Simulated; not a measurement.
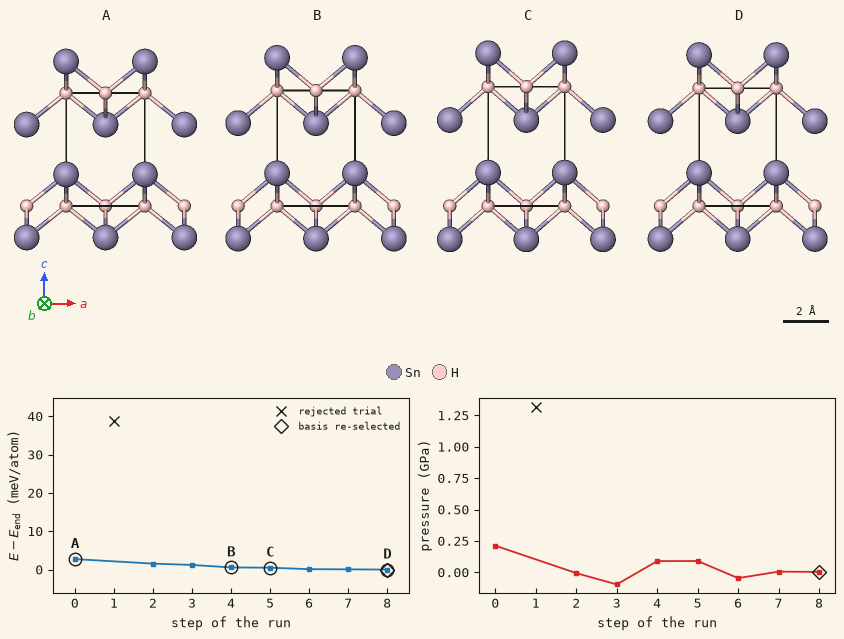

Frames of a relaxation of crystalline SnH (built on the litharge_129 type), marked on the history of the run. Style: ball-and-stick. Shown: the cell of the calculation, along the b axis.

Case: litharge type (P4/nmm, No. 129).

These are results of an electronic-structure code, DFT PBE, scalar-relativistic, plane waves, PAW, not measurements.

Input file:
```yaml
crystal:
  lattice:
    - [3.5654139301, 0.0, 0.0]
    - [0.0, 3.5654139301, 0.0]
    - [0.0, 0.0, 5.1076696169]
  atoms:
    - { symbol: Sn, position: [0.0, 0.5, 0.2791603304] }
    - { symbol: Sn, position: [0.5, 0.0, 0.7208396696] }
    - { symbol: H, position: [0.0, 0.0, 0.0] }
    - { symbol: H, position: [0.5, 0.5, 0.0] }
basis:
  ecutwfc: 420
kpoints:
  mp_grid: { grid: [14, 14, 10] }
hamiltonian:
  xc: pbe
scf:
  occupations: { method: gaussian, width: 0.1 }
output:
  forces: true
  stress: true
  eigenvalues: true
  write_density: true
  write_potential: true
  elf: true
  volumetric_format: npy
relax:
  adjacent_minimum: "off"
  f_tol: 0.01
  max_steps: 80
  cell: { stress_tol: 0.05 }
```

Command:
```bash
dft run input.yaml --threads 1 --pin off --max-ram 2560MiB --backend cpu --events-out ev --progress --plain --runs-dir out
```

**Describe the path.**

The largest moves relative to the cell, 0.005 Å, are those of Sn1 and Sn2. Sn2 goes along −c. H stays in place. Cell: a = b 3.565 → 3.491 Å (−2.1 %), c 5.108 → 5.331 Å (+4.4 %). Volume +0.1 %. Near-neighbour distances that change, for instance: Sn1–H3 2.283 → 2.297 Å. The space group stays P4/nmm (No. 129). After 6 accepted moves (8 points after the start) the energy has fallen by 2.7 meV per atom. The largest force component goes from 0.16 to 0.0013 eV/Å. Pressure: 0.21 GPa at the start and 0.00 GPa at the end. The line search rejected the trial step at point 1 of the run, counted from 0. At 1 point the geometry stayed and the basis and grid were re-selected for the new cell (energy shift of 0.1 meV per atom at most each time). Cost: 71 s on 1 thread of Intel(R) Xeon(R) 6975P-C (Granite Rapids) (shared host), peak memory 0.55 GiB. Energy changes below include the shifts from bases selected anew. From step 0 to 4: Sn atoms move most (0.02 Å), volume −0.2 %, energy −2.2 meV per atom. From step 4 to 5: Sn atoms move most (0.02 Å), energy −0.1 meV per atom. From step 5 to 8: volume +0.3 %, energy −0.5 meV per atom.

| step | E − E(0), meV/atom | largest force component, eV/Å | pressure, GPa | volume, Å³/atom | note |
| --- | --- | --- | --- | --- | --- |
| 0 | 0.00 | 0.1648 | 0.21 | 16.232 |  |
| 1 | 35.91 | 1.1232 | 1.32 | 15.713 | rejected |
| 2 | -1.17 | 0.0250 | -0.01 | 16.236 |  |
| 3 | -1.52 | 0.0254 | -0.10 | 16.245 |  |
| 4 | -2.17 | 0.0176 | 0.09 | 16.195 |  |
| 5 | -2.24 | 0.0457 | 0.09 | 16.192 |  |
| 6 | -2.62 | 0.0177 | -0.05 | 16.276 |  |
| 7 | -2.67 | 0.0011 | 0.01 | 16.247 |  |
| 8 | -2.74 | 0.0013 | 0.00 | 16.247 | same geometry, new basis |
